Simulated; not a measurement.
**Run report: HgTe, single-point calculation**

The run: single-point calculation of HgTe (F-43m, 2 atoms in the cell). Method and program: DFT PBE, spin-orbit coupling, plane waves, PAW.

It belongs to a series of runs on one base structure; here: volume × 1.05, atoms carried along. Figures and captions count atoms from 1; the log counts them from 0 in places.

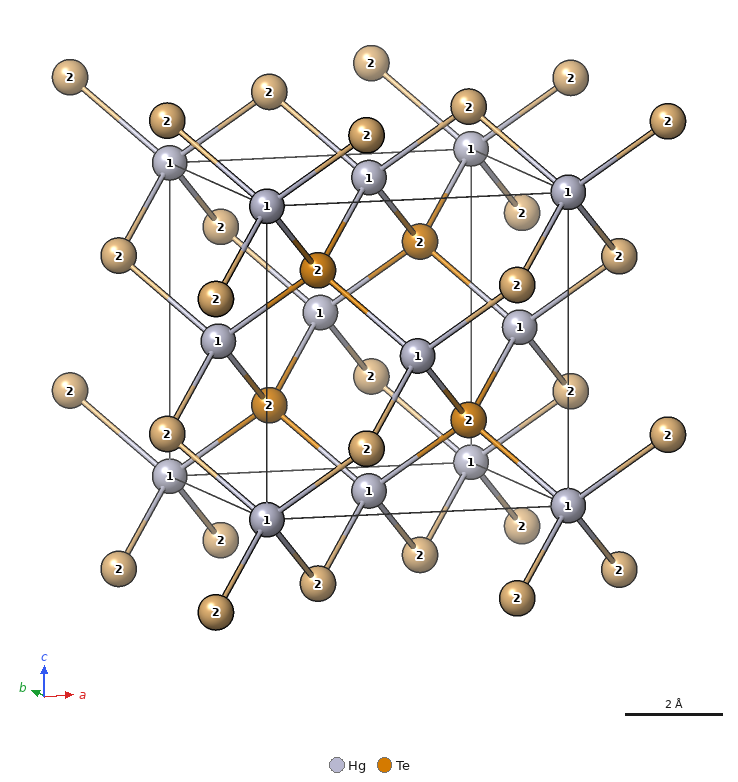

Figure 1. The structure as given in the input (ball-and-stick view of the cell 4 times as large as that of the calculation, set on its symmetry axes, seen slightly off an axis; neighbours outside the cell are drawn fainter; atoms are numbered from 1 in the order of the input). An atom can appear more than once, as a periodic image. Near neighbours in the periodic cell (some may lie outside the picture): Hg has 4 Te at 2.84 Å; Te has 4 Hg at 2.84 Å.

## The input
```yaml
crystal:
  lattice:
    - [0.0, 3.2763525288, 3.2763525288]
    - [3.2763525288, 0.0, 3.2763525288]
    - [3.2763525288, 3.2763525288, 0.0]
  atoms:
    - { symbol: Hg, position: [0.0, 0.0, 0.0] }
    - { symbol: Te, position: [0.25, 0.25, 0.25] }
basis:
  ecutwfc: 420
  ecutrho_ratio: 4
kpoints:
  mp_grid: { grid: [6, 6, 6] }
hamiltonian:
  xc: pbe
scf:
  occupations: { method: gaussian, width: 0.05 }
output:
  forces: true
  stress: true
  eigenvalues: true
  populations: true
  topological_invariants: true
magnetization:
  noncollinear: true
  spin_orbit: true
```

Machine: 4 threads of AMD EPYC (Zen 3), 32 GiB of memory available, shared host.

Run as:
```bash
dft run input.yaml --threads 4 --pin off --max-ram 9216MiB --backend cpu --events-out ev --progress --plain --runs-dir out
```

## Output
```
band count auto-derived: 54 (N_el = 36.0; filled up to band 36; 44 without output.topological_invariants, output.pair_interaction, output.eigenstates.de_dk, output.active_space.bands or, under a hybrid functional, output.transmission)
Engine: dft, x86_64-unknown-linux-gnu
Pseudopotentials: kind: paw_fr
Pseudopotential: Hg, paw_fr, valence charge 20, recommended cutoff 420 eV (normal), Hg.paw#standard-fr
Pseudopotential: Te, paw_fr, valence charge 16, recommended cutoff 420 eV (normal), Te.paw#standard-fr
Functional definition: PBE
  parameter kappa = 0.804
  parameter beta = 0.06672455060314922
  exchange = pbe_x(kappa = kappa, mu = beta*pi^2/3)
  correlation = pbe_c(beta = beta)
non-collinear run that drives no moment, with spin-orbit: no starting moment large enough to seed its density (crystal.atoms[].spin), no starting occupations that ask for one, no magnetisation constraint and no magnetic field, so the semilocal B_xc is pinned to zero
Crystal: 2 atoms, lattice volume = 70.340 Å³
Basis set: ecut = 420 eV, 1363 PW (Γ), exchange–correlation on 64×64×64 points (8 copies of the dense FFT grid, shifted against one another)
Bands: 54, of which v1, the nominal top of the filled ones, is band 36 counted from 1 (35 counted from 0)
Symmetry: 24 space group operations + 24 with time reversal
Magnetic group: BNS 216.75 (UNI 1577), of the structure as read, at distance tolerance 4.1e-5 Å
k-points: 16 of 216 (time reversal used)
Projection manifold: j_resolved (fully-relativistic pseudo-atomic orbitals)
Non-local potential: Hg, projectors of the file, l = 0: 3, l = 1: 4, l = 2: 4, l = 3: 2
Non-local potential: Te, projectors of the file, l = 0: 2, l = 1: 4, l = 2: 4, l = 3: 4
PAW form: soft (Blöchl's): semilocal exchange-correlation on the pseudo side does not see the compensation charge
PAW one-centre angular grid: Hg, 590 points (default); XC on 64 Gauss nodes
PAW one-centre angular grid: Te, 590 points (default); XC on 64 Gauss nodes
Initial density: superposition of atomic densities (chi_scale 0.1, normalization cell, long waves kept (reshape's long-wave potential 0.00 eV rms))
Initial wavefunctions: pseudopotential atomic-orbital guess
Functional: x = pbe(κ = 0.804, μ = 0.2195149727645171), c = pbe(β = 0.06672455060314922)
SCF iter   1: F=—  HF=-20837.185653 eV  |F-HF|=—  |Δ(HF+E_count)|=         —  Δρ=2.00e-2  dr2=3.65e-1  dr2_m=0.00e0 (ungated)  ethr=3.10e-3  |M|=0.00e0 ∫|m|=0.00e0 μB  |m|>n=0.0e0 m-floor=0.0e0 τ_xc=0.0e0  β_m=0.30  ⟨swp⟩=7.9  Hψ=4423  notcnv=0  defer=100
preconditioner: auto → none  [metal: Δε(μ)=0.000 eV  Ē_g=13.327 eV  σ=0.050 eV  W_gap=0.00  n_scr=14 (ndim 8)  ℏωp=18.8 eV  f_vac=0.184  D(μ)=0.21/eV (n_scr^D=0)  sad-step TF]
SCF iter   2: F=—  HF=-20837.150363 eV  |F-HF|=—  |Δ(HF+E_count)|=   3.53e-2  Δρ=1.52e-2  dr2=2.07e-1  dr2_m=0.00e0 (ungated)  ethr=1.01e-3  |M|=0.00e0 ∫|m|=0.00e0 μB  |m|>n=0.0e0 m-floor=0.0e0 τ_xc=0.0e0  β_m=0.65  ⟨swp⟩=1.0  Hψ=1008  notcnv=0  defer=128
SCF iter   3: F=—  HF=-20837.101156 eV  |F-HF|=—  |Δ(HF+E_count)|=   4.92e-2  Δρ=2.73e-3  dr2=3.87e-3  dr2_m=0.00e0 (ungated)  ethr=5.74e-4  |M|=0.00e0 ∫|m|=0.00e0 μB  |m|>n=0.0e0 m-floor=0.0e0 τ_xc=0.0e0  β_m=0.78  ⟨swp⟩=2.0  Hψ=1032  notcnv=0  defer=145
SCF iter   4: F=—  HF=-20837.102644 eV  |F-HF|=—  |Δ(HF+E_count)|=   1.49e-3  Δρ=1.55e-3  dr2=2.09e-3  dr2_m=0.00e0 (ungated)  ethr=1.07e-5  |M|=0.00e0 ∫|m|=0.00e0 μB  |m|>n=0.0e0 m-floor=0.0e0 τ_xc=0.0e0  β_m=0.63  ⟨swp⟩=2.1  Hψ=1658  notcnv=0  defer=184
SCF iter   5: F=—  HF=-20837.101832 eV  |F-HF|=—  |Δ(HF+E_count)|=   8.12e-4  Δρ=3.83e-4  dr2=8.99e-5  dr2_m=0.00e0 (ungated)  ethr=5.80e-6  |M|=0.00e0 ∫|m|=0.00e0 μB  |m|>n=0.0e0 m-floor=0.0e0 τ_xc=0.0e0  β_m=0.78  ⟨swp⟩=2.5  Hψ=1080  notcnv=0  defer=184
SCF iter   6: F=—  HF=-20837.101811 eV  |F-HF|=—  |Δ(HF+E_count)|=   2.04e-5  Δρ=3.58e-5  dr2=6.95e-7  dr2_m=0.00e0 (ungated)  ethr=2.50e-7  |M|=0.00e0 ∫|m|=0.00e0 μB  |m|>n=0.0e0 m-floor=0.0e0 τ_xc=0.0e0  β_m=0.75  ⟨swp⟩=2.2  Hψ=1066  notcnv=0  defer=184
SCF iter   7: F=—  HF=-20837.101812 eV  |F-HF|=—  |Δ(HF+E_count)|=   2.94e-7  Δρ=1.43e-5  dr2=1.76e-7  dr2_m=0.00e0 (ungated)  ethr=2.78e-10  |M|=0.00e0 ∫|m|=0.00e0 μB  |m|>n=0.0e0 m-floor=0.0e0 τ_xc=0.0e0  β_m=0.74  ⟨swp⟩=13.0  Hψ=4996  notcnv=0
SCF iter   8: F=-20837.101812 eV  HF=-20837.101812 eV  |F-HF|=7.92e-9  |Δ(HF+E_count)|=   4.63e-9  Δρ=4.48e-6  dr2=1.71e-8  dr2_m=0.00e0 (ungated)  ethr=2.78e-10  |M|=0.00e0 ∫|m|=0.00e0 μB  |m|>n=0.0e0 m-floor=0.0e0 τ_xc=0.0e0  ⟨swp⟩=4.7  Hψ=2658  notcnv=0
Converged-ψ floor refinement (derivative, response, wavefunction or occupation consumer): ⟨swp⟩=7.8  Hψ=6208  notcnv=0
SCF 1 converged in 8 iterations: F = -20837.101812 eV  dr2 = 1.71e-8
  greatest PAW one-centre occupation: 1.000 electrons in one spin orbital (limit 2), on the Hg atom at site 0 (counted from 0), in its partial waves of l = 0
```

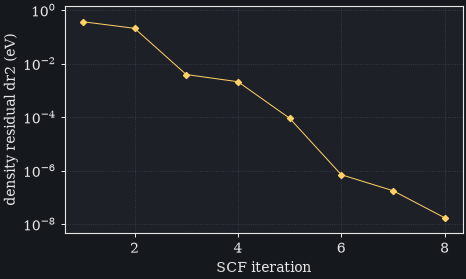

Figure 2. Convergence of the self-consistent field: density residual dr2 against the SCF iteration. The residual falls at every step.

```
NSCF: frozen V_eff on 28 k-points
SCF converged after 8 iterations
Magnetization: |M| = 0.0000 μB,  M = (+0.0000, +0.0000, +0.0000) μB
Absolute magnetization: 0.0000 μB (∫|m|)
  site 0: m = (+0.0000, +0.0000, +0.0000) μB, |m| = 0.0000 μB  (R = 1.17 Å)
  site 1: m = (+0.0000, +0.0000, +0.0000) μB, |m| = 0.0000 μB  (R = 1.17 Å)
Free energy (F): -20837.101812 eV
Harris-Foulkes:  -20837.101812 eV  (|F-HF|=7.92e-9)
Internal energy: -20837.101551 eV  (E = F + TS)
E sigma→0 (E₀):  -20837.101681 eV
Entropy (-TS):   -0.000261 eV (-0.131 meV/atom)
Fermi energy:    8.350348 eV
--- Per-component energies (eV) ---
  E_band       = -795.241536
  E_kinetic    = 784.385485
  E_local      = -4884.978839  (includes V_loc(G=0)·N_el)
  E_nonlocal   = -252.761652
  E_hartree    = 2369.320367
  E_xc         = -344.995702
  E_vxc        = -366.741537  (∫ρ·V_xc dr)
  E_paw        = -14639.453179  (= ΣΔE_a)
  E_vpaw       = -813.778084  (= ΣTr[D̂ρ^β])
  E_aug_tail   = 0.000678  (compensation charges beyond the density's cutoff)
  E_ewald      = -3868.618709
  E_smearing   = -0.000261  (= −TS)
  E_closure    = 0.000000  (closes the sum)
  Σ components = -20837.101812   (vs F -20837.101812, Δ=0.00e0)
--- Forces (eV/Å), atoms counted from 1 ---
  atom   1  Hg     0.00000000    -0.00000000     0.00000000
  atom   2  Te    -0.00000000     0.00000000    -0.00000000
  max |Σ_I F_I| component: 1.21e-16 eV/Å
--- Stress (GPa, compression-positive) ---
        1.379682       0.000000      -0.000000
        0.000000       1.379682       0.000000
       -0.000000       0.000000       1.379682
  P = ⅓ Tr σ = 1.3797 GPa (13.797 kbar)
--- Band table (eV; the first three rows and the last of 16) ---
  k-point 0: bands = ["-106.4074", "-106.4074", "-68.4895", "-68.4895", "-50.2270", "-50.2270", "-50.2270", "-50.2270", "-29.3694", "-29.3694", "-29.3694", "-29.3694", "-27.9078", "-27.9078", "-27.9035", "-27.9035", "-27.9035", "-27.9035", "-3.5991", "-3.5991", "0.1405", "0.1405", "0.1405", "0.1405", "1.5420", "1.5420", "1.9921", "1.9921", "1.9921", "1.9921", "7.2926", "7.2926", "7.5761", "7.5761", "8.3503", "8.3503", "8.3503", "8.3503", "11.5277", "11.5277", "12.7427", "12.7427", "12.7427", "12.7427", "14.5972", "14.5972", "17.7305", "17.7305", "17.7305", "17.7305", "17.9118", "17.9118", "18.0477", "18.0477"]
  k-point 1: bands = ["-106.4074", "-106.4074", "-68.4896", "-68.4896", "-50.2270", "-50.2270", "-50.2270", "-50.2270", "-29.3695", "-29.3694", "-29.3694", "-29.3694", "-27.9077", "-27.9077", "-27.9035", "-27.9035", "-27.9035", "-27.9033", "-3.4790", "-3.4790", "0.1273", "0.1679", "0.1928", "0.1928", "1.5830", "1.5830", "1.9764", "1.9764", "1.9826", "2.0600", "5.7882", "5.7882", "7.5282", "7.5282", "8.0428", "8.1249", "8.8631", "8.8631", "11.9943", "11.9943", "12.6903", "12.6903", "13.0840", "13.0852", "15.8556", "15.8556", "16.6647", "16.7331", "16.7331", "16.8005", "17.5753", "17.5753", "19.7747", "19.7747"]
  k-point 2: bands = ["-106.4074", "-106.4074", "-68.4895", "-68.4895", "-50.2270", "-50.2270", "-50.2270", "-50.2270", "-29.3695", "-29.3695", "-29.3694", "-29.3693", "-27.9076", "-27.9076", "-27.9036", "-27.9036", "-27.9033", "-27.9032", "-3.2234", "-3.2234", "0.1391", "0.1798", "0.3588", "0.3588", "1.6923", "1.6923", "2.0196", "2.0196", "2.0469", "2.1270", "3.9795", "3.9795", "7.0889", "7.0889", "7.5940", "7.6714", "8.8726", "8.8726", "12.7309", "12.7309", "13.3941", "13.4001", "13.8791", "13.8791", "15.7154", "15.7154", "16.9281", "16.9281", "17.0195", "17.1340", "19.7794", "19.7794", "21.3615", "21.3615"]
  k-point 15: bands = ["-106.4074", "-106.4074", "-68.4896", "-68.4896", "-50.2271", "-50.2271", "-50.2270", "-50.2270", "-29.3696", "-29.3695", "-29.3694", "-29.3693", "-27.9075", "-27.9073", "-27.9035", "-27.9035", "-27.9034", "-27.9034", "-2.9158", "-2.9084", "0.2353", "0.2902", "0.3573", "0.6823", "1.7876", "1.9361", "1.9641", "2.1472", "2.4056", "2.5615", "2.8272", "2.9622", "5.5246", "5.7177", "5.7670", "5.8773", "10.6144", "10.9494", "11.6827", "11.8887", "14.2035", "14.5379", "14.7844", "14.8701", "16.9651", "17.4052", "18.8746", "18.9066", "19.1928", "19.2078", "19.3498", "19.4010", "21.3982", "21.5490"]
--- Löwdin populations: 2 sites ---
  site symbol       q [e]
     0     Hg     19.0400
     1     Te     16.7088
  spilling = 0.006976 (of n_electrons = 36.000000)
--- Topological invariants of the lowest 36 bands, as many as the electrons (of this functional, at the state reached) ---
  no Z2 indices: the filled and the empty bands touch
  bands 36 and 37 are not found separated in these cells of the mesh, within one of each symmetry-equivalent set of those that the search began with, neighbours on one line: 2
    smallest gap kept 0 eV, known to 5.9e-4 eV, at k = (0.0000, 0.0000, 1.0000) in reciprocal vectors, cells: 2
  smallest direct gap kept (no minimum is searched for): 0 eV, known to 5.9e-4 eV, at k = (0.0000, 0.0000, 0.0000) in reciprocal vectors
  plane       ν
  k1 = 0      –   in a cell that reaches it, or an image of one, bands 36 and 37 touch: smallest gap kept 0 eV, known to 5.9e-4 eV, at k = (0.0000, 0.0000, 0.0000) in reciprocal vectors
  k1 = 1/2    0
  k2 = 0      –   in a cell that reaches it, or an image of one, bands 36 and 37 touch: smallest gap kept 0 eV, known to 5.9e-4 eV, at k = (0.0000, 0.0000, 0.0000) in reciprocal vectors
  k2 = 1/2    0
  k3 = 0      –   in a cell that reaches it, or an image of one, bands 36 and 37 touch: smallest gap kept 0 eV, known to 5.9e-4 eV, at k = (0.0000, 0.0000, 0.0000) in reciprocal vectors
  k3 = 1/2    0
```

## File populations.tsv
```
# site	symbol	l	j	q
# orbitals = lowdin
# n_electrons = 36.000000
# spilling = 0.006976
0	Hg	0_5S	0.5	1.991616
0	Hg	0_6S	0.5	1.093463
0	Hg	1_5P	0.5	1.999665
0	Hg	1_5P	1.5	3.999182
0	Hg	2_5D	1.5	3.987025
0	Hg	2_5D	2.5	5.969083
1	Te	0_5S	0.5	1.932883
1	Te	1_5P	0.5	1.670271
1	Te	1_5P	1.5	3.106167
1	Te	2_4D	1.5	3.999819
1	Te	2_4D	2.5	5.999677
```

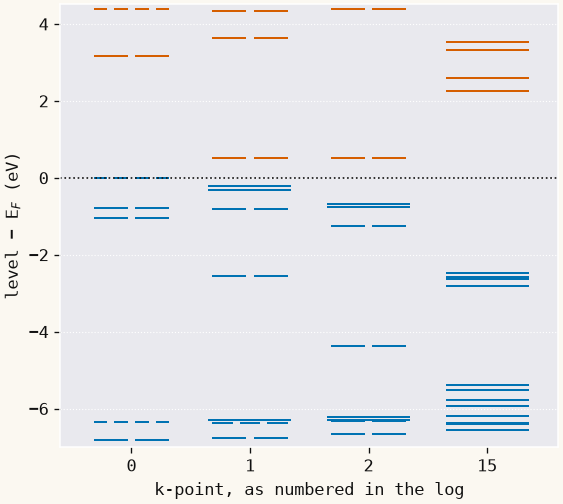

Figure 3. Kohn–Sham levels near the Fermi level (dotted) at the few k-points that the log prints; levels within 0.02 eV of each other stand side by side. The system is metallic on the full mesh.

## Key numbers

- outcome: converged
- space group (tolerance 0.01 Å): F-43m (216)
- electrons treated: 36
- free energy: −20837.1018 eV
- Fermi energy: 8.350 eV
- gap on the k-point mesh: none (metallic)
- net moment of the cell: 0.00 μB
- integrated absolute moment: 0.00 μB
- pressure: 1.38 GPa
- largest force (length of the vector): under 0.001 eV/Å
- wall time: 49 s (CPU time 3 min)
- peak memory: 0.9 GiB
